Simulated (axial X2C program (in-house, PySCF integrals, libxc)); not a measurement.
Relativistic diatomic calculation, with input and output: AuGa

AuGa, single determinant with Ω = 0. Level asked for: PBE0, two-component X2C with atomic mean-field Coulomb and Gaunt terms, Au dyall-cv3z, Ga dyall-cv3z (cores contracted) (axial X2C program (in-house, PySCF integrals, libxc)).

## The input
```
{"zs": [79, 31], "q": 0, "bas": ["dyall-cv3z", "dyall-cv3z"], "levels": ["PBE0", "HF", "r2SCAN0"], "cc": true, "r0": 2.48, "thr": -1.0, "nmax": 90, "npts": 10, "nst": 2, "ntry": 6}
```

The line is the task of a batch: nuclear charges, charge, bases, the levels to run, a first guess of the distance and further settings. This report covers PBE0 with spin-orbit coupling. The log is that of the reference distance 2.41 Å, started from orbitals converged before.

Launched within a batch (the task file carries these settings):
```bash
python <driver script> task.json out
```

## Output
```
two-component X2C + atomic mean field  PBE0
basis functions 286  fitting functions 1477  grid points 5804
iter        total energy     max residual
   1     -20960.167785554     6.14e-05
   2     -20960.167785555     4.00e-05
   3     -20960.167785555     2.08e-06
converged
one-electron -29830.90243001  Coulomb 8796.76557007  exact exchange -109.57990389  xc functional -335.87141649  nuclear repulsion 537.74065956  atomic mean-field constant -18.32026480
```

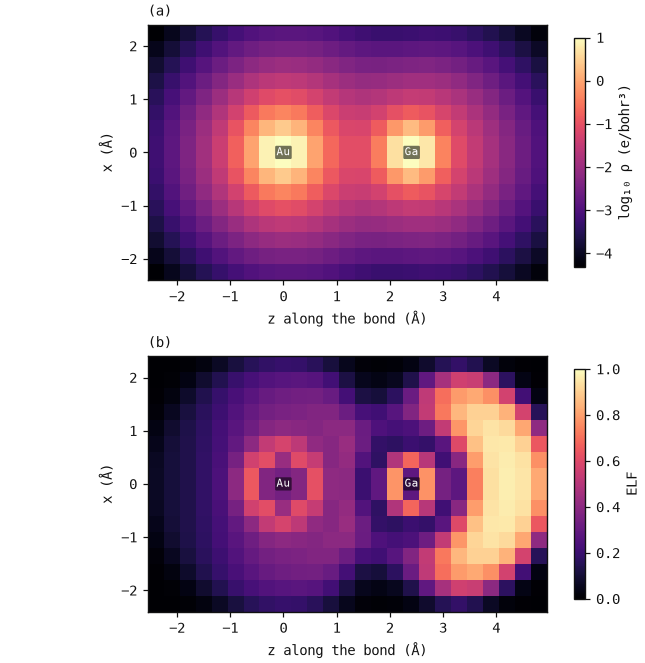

Fig. 1: (a) electron density on a logarithmic scale; (b) electron localisation function, in a plane that holds the axis, at 2.41 Å, on points 0.3 Å apart (one half computed, the other mirrored); the structure near the nuclei is finer than these points.

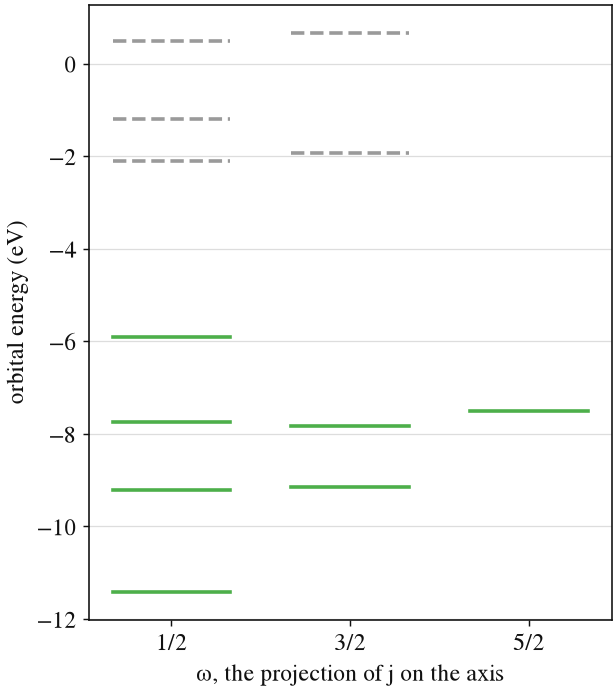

Fig. 2: Orbital energies near the frontier at 2.41 Å, filled (solid) and empty (dashed); the Kramers partners at −ω are degenerate and not drawn. The highest filled spinor (1/2; 45 % Au s, 41 % Ga p) lies at −5.91 eV, the lowest empty one (1/2; 71 % Ga p, 23 % Au p) at −2.11 eV.

## Outcome

- outcome: not converged in a step after the SCF shown
- hardware: 1 thread of INTEL XEON PLATINUM @ 2.30GHz (Emerald Rapids), 24 GiB of memory available, shared host
- wall time: 11 s
- peak memory: 1.1 GiB

## What went wrong

The SCF whose log is shown converged, but a later step did not. The run therefore gave no full result.
